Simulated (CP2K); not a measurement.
**CH6N2 (methylhydrazine): HF/STO-3G**

What is the vertical singlet–triplet gap of CH6N2 (methylhydrazine) at HF/STO-3G? 

Program for the calculation: CP2K 2026.2.

1 further run of the same task is left out (set aside as unsound or not needed).

## (1) The molecule

The species is CH6N2 (9 atoms), meant as a singlet with charge 0. As SMILES, `CNN`. The shape is that of a PBE0-D4/def2-TZVP optimisation. This is one conformer, not always the lowest.

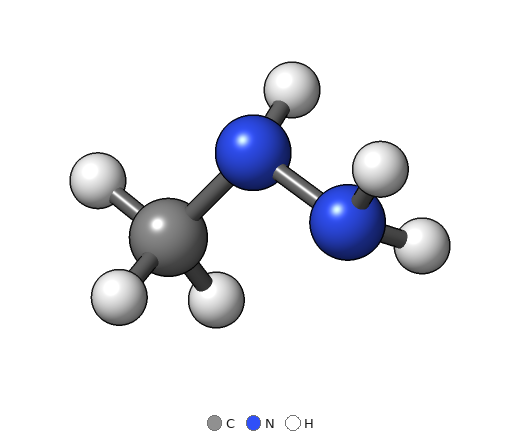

The structure, seen from a chosen angle (carbon grey, nitrogen blue, hydrogen white).

## (2) The energy at HF/STO-3G

Contents of run.inp:

```
&GLOBAL
  PROJECT_NAME run
  RUN_TYPE ENERGY
  PRINT_LEVEL MEDIUM
&END GLOBAL

&FORCE_EVAL
  METHOD Quickstep
  &DFT
    BASIS_SET_FILE_NAME ./sto_3g.basis
    POTENTIAL_FILE_NAME POTENTIAL
    &QS
      METHOD GAPW
      EPS_DEFAULT 1.0E-10
    &END QS
    &MGRID
      CUTOFF 280
      REL_CUTOFF 50
      NGRIDS 4
    &END MGRID
    &POISSON
      PERIODIC NONE
      POISSON_SOLVER MULTIPOLE
    &END POISSON
    ! SCF settings
    &SCF
      SCF_GUESS ATOMIC
      EPS_SCF 1.0E-07
      MAX_SCF 100
      ADDED_MOS 3
      &DIAGONALIZATION
        ALGORITHM STANDARD
      &END DIAGONALIZATION
      &MIXING
        METHOD DIRECT_P_MIXING
        ALPHA 0.4
      &END MIXING
    &END SCF
    &XC
      &XC_FUNCTIONAL NONE
      &END XC_FUNCTIONAL
      ! exact exchange
      &HF
        FRACTION 1
        &SCREENING
          EPS_SCHWARZ 1.0E-10
        &END SCREENING
        &MEMORY
          MAX_MEMORY 1050
        &END MEMORY
      &END HF
    &END XC
    &PRINT
      &MOMENTS
        PERIODIC F
        REFERENCE COM
        MAX_MOMENT 1
      &END MOMENTS
      &MO ON
        ENERGIES T
        OCCUPATION_NUMBERS T
        NDIGITS 6
        &EACH
          QS_SCF 0
        &END EACH
        ADD_LAST NUMERIC
      &END MO
      &LOWDIN ON
      &END LOWDIN
      &HIRSHFELD OFF
      &END HIRSHFELD
    &END PRINT
  &END DFT
  ! structure
  &SUBSYS
    ! vacuum box
    &CELL
      ABC 9.6 10.3 9.6
      PERIODIC NONE
    &END CELL
    &COORD
      SCALED T
      C    0.44043229   0.58418932   0.43960938
      N    0.57056771   0.52609223   0.48230729
      N    0.54659896   0.42390777   0.57732812
      H    0.36677604   0.51534466   0.39168229
      H    0.46221354   0.66123786   0.36444271
      H    0.38974479   0.62692718   0.53040104
      H    0.62364062   0.49490777   0.39717188
      H    0.52347396   0.33876214   0.52882812
      H    0.63322396   0.41107282   0.63555729
    &END COORD
    &KIND C
      BASIS_SET STO-3G
      POTENTIAL ALL
      LEBEDEV_GRID 194
      RADIAL_GRID 100
    &END KIND
    &KIND N
      BASIS_SET STO-3G
      POTENTIAL ALL
      LEBEDEV_GRID 194
      RADIAL_GRID 100
    &END KIND
    &KIND H
      BASIS_SET STO-3G
      POTENTIAL ALL
      LEBEDEV_GRID 194
      RADIAL_GRID 100
    &END KIND
  &END SUBSYS
&END FORCE_EVAL
```

Command:

```bash
$ OMP_NUM_THREADS=1 cp2k.psmp -i run.inp > run.out 2>&1
```

The program printed:

```text
CP2K| version string:                                       CP2K version 2026.2
[...]
 GLOBAL| Method name                                                        CP2K
[...]
 GLOBAL| Run type                                                         ENERGY
[...]
 DFT| Spin restricted Kohn-Sham (RKS) calculation                            RKS
 DFT| Multiplicity                                                             1
[...]
 DFT| Charge                                                                   0
[...]
 QS| Method:                                                                GAPW
[...]
 QS| Density cutoff [a.u.]:                                                140.0
[...]
 QS| Relative density cutoff [a.u.]:                                        25.0
[...]
                             - Atoms:                                          9
[...]
                             - Spherical basis functions:                     21
[...]
 Number of electrons:                                                         26
[...]
     1 P_Mix/Diag. 0.40E+00    0.5     1.18406871      -147.8513759958 -1.48E+02
[...]
    16 DIIS/Diag.  0.25E-07    0.2     0.00000004      -148.3243971801  8.53E-14
  *** SCF run converged in    16 steps ***
[...]
  Overlap energy of the core charge distribution:               0.00000288745528
  Self energy of the core charge distribution:               -133.17474385863676
  Core Hamiltonian energy:                                    -17.36884024806784
  Hartree energy:                                              50.04747881997533
  Exchange-correlation energy:                                  0.00000000000000
  Hartree-Fock Exchange energy:                               -20.66214618234015
[...]
                     Mulliken Population Analysis
 #  Atom  Element  Kind  Atomic population                           Net charge
       1     C        1          6.078491                             -0.078491
       2     N        2          7.254965                             -0.254965
       3     N        2          7.326041                             -0.326041
       4     H        3          0.954084                              0.045916
       5     H        3          0.935312                              0.064688
       6     H        3          0.922909                              0.077091
       7     H        3          0.849731                              0.150269
       8     H        3          0.849750                              0.150250
       9     H        3          0.828718                              0.171282
 # Total charge                             26.000000                 -0.000000
[...]
  Dipole moment [Debye]
    X=  0.4548129E+00 Y= -0.1311411E+01 Z= -0.1467599E+01  Total=      2.0200253
 ENERGY| Total FORCE_EVAL ( QS ) energy [hartree]           -148.324397180073987
[...]
```

It took 5.4 s on 1 thread of Arm Neoverse V1, shared host; peak memory 0.5 GiB.

## (3) The triplet, same level

Contents of mol.inp:

```
&FORCE_EVAL
 METHOD QS
 &DFT
  BASIS_SET_FILE_NAME ./sto_3g.basis
  POTENTIAL_FILE_NAME POTENTIAL
  MULTIPLICITY 3
  SPIN_POLARIZED T
  &QS
   METHOD GAPW
   EPS_DEFAULT 1.0E-10
  &END QS
  &MGRID
   CUTOFF 280
   REL_CUTOFF 50
   NGRIDS 4
  &END MGRID
  &POISSON
   PERIODIC NONE
   POISSON_SOLVER MULTIPOLE
  &END POISSON
  &SCF
   SCF_GUESS ATOMIC
   EPS_SCF 1.0E-06
   MAX_SCF 30
   &OT
    MINIMIZER CG
    PRECONDITIONER FULL_ALL
   &END OT
   &OUTER_SCF
    EPS_SCF 1.0E-06
    MAX_SCF 10
   &END OUTER_SCF
  &END SCF
  &XC
   &XC_FUNCTIONAL NONE
   &END XC_FUNCTIONAL
   &HF
    FRACTION 1
    &SCREENING
     EPS_SCHWARZ 1.0E-10
    &END SCREENING
    &MEMORY
     MAX_MEMORY 1050
    &END MEMORY
   &END HF
  &END XC
  &PRINT
   &MOMENTS
    PERIODIC F
    REFERENCE COM
    MAX_MOMENT 1
   &END MOMENTS
   &MO_CUBES
    NLUMO 3
    NHOMO -1
    WRITE_CUBE F
   &END MO_CUBES
   &LOWDIN ON
   &END LOWDIN
   &HIRSHFELD OFF
   &END HIRSHFELD
  &END PRINT
 &END DFT
 &SUBSYS
  &CELL
   ABC 9.6 10.3 9.6
   PERIODIC NONE
  &END CELL
  &COORD
   C     -0.632300     0.772800    -0.416900
   N      0.617000     0.174400    -0.007000
   N      0.386900    -0.878100     0.905200
   H     -1.339400     0.063700    -0.877000
   H     -0.423200     1.566400    -1.138500
   H     -1.118900     1.213000     0.454700
   H      1.126500    -0.146800    -0.824300
   H      0.164900    -1.755100     0.439600
   H      1.218500    -1.010300     1.464200
  &END COORD
  &TOPOLOGY
   &CENTER_COORDINATES
   &END CENTER_COORDINATES
  &END TOPOLOGY
  &KIND C
   BASIS_SET STO-3G
   POTENTIAL ALL
   LEBEDEV_GRID 194
   RADIAL_GRID 100
  &END KIND
  &KIND N
   BASIS_SET STO-3G
   POTENTIAL ALL
   LEBEDEV_GRID 194
   RADIAL_GRID 100
  &END KIND
  &KIND H
   BASIS_SET STO-3G
   POTENTIAL ALL
   LEBEDEV_GRID 194
   RADIAL_GRID 100
  &END KIND
 &END SUBSYS
&END FORCE_EVAL

&GLOBAL
 PROJECT mol
 RUN_TYPE ENERGY
 PRINT_LEVEL MEDIUM
&END GLOBAL
```

Command:

```bash
$ OMP_NUM_THREADS=1 cp2k.psmp -i mol.inp > mol.out 2>&1
```

The program printed, shortened:

```text
CP2K| version string:                                       CP2K version 2026.2
[...]
 GLOBAL| Method name                                                        CP2K
[...]
 GLOBAL| Run type                                                         ENERGY
[...]
 DFT| Spin unrestricted (spin-polarized) Kohn-Sham calculation               UKS
 DFT| Multiplicity                                                             3
[...]
 DFT| Charge                                                                   0
[...]
 QS| Method:                                                                GAPW
[...]
 QS| Density cutoff [a.u.]:                                                140.0
[...]
 QS| Relative density cutoff [a.u.]:                                        25.0
[...]
                             - Atoms:                                          9
[...]
                             - Spherical basis functions:                     21
[...]
 Number of electrons:                                                         14
[...]
     1 OT CG       0.15E+00    0.6     0.22967536      -140.6643301129 -1.41E+02
[...]
     4 OT CG       0.75E+00    0.4     0.00000051      -147.9216108150 -3.28E-10
  *** SCF run converged in     4 steps ***
[...]
  Overlap energy of the core charge distribution:               0.00000288745356
  Self energy of the core charge distribution:               -133.17474385863676
  Core Hamiltonian energy:                                    -16.41638710528775
  Hartree energy:                                              49.62295487206878
  Exchange-correlation energy:                                  0.00000000000000
  Hartree-Fock Exchange energy:                               -20.81120089495797
[...]
                     Mulliken Population Analysis
 #  Atom  Element  Kind  Atomic population (alpha,beta) Net charge  Spin moment
       1     C        1         2.971714     3.120623    -0.092337    -0.148908
       2     N        2         4.230475     2.785437    -0.015912     1.445039
       3     N        2         4.036430     3.398673    -0.435103     0.637757
       4     H        3         0.486195     0.420980     0.092824     0.065215
[...]
  Dipole moment [Debye]
    X=  0.6075726E+00 Y=  0.1292860E+01 Z= -0.2797688E+01  Total=      3.1412881
[...]
 HOMO - LUMO gap [eV] :   11.574038
 ENERGY| Total FORCE_EVAL ( QS ) energy [hartree]           -147.921610814968574
[...]
```

Run time: 22 s. Hardware: 1 thread of Arm Neoverse V1, shared host; peak memory 0.53 GiB.

## (4) Results

Level: HF/STO-3G.

| quantity | value |
| --- | --- |
| singlet: total energy | -148.32440 Eh |
| singlet: dipole moment | 2.02 D |
| singlet: HOMO energy | -8.50 eV |
| singlet: LUMO energy | 16.15 eV |
| singlet: HOMO–LUMO gap | 24.65 eV |
| triplet: total energy | -147.92161 Eh |
| triplet: dipole moment | 3.14 D |
| triplet: ⟨S²⟩ | 2.015 |
| vertical energy of the triplet above the singlet | 10.960 eV |

What this shows: At this shape the triplet lies 10.96 eV (1058 kJ/mol) above the singlet. In a minimal basis such a difference can be off by several eV, whatever the method.
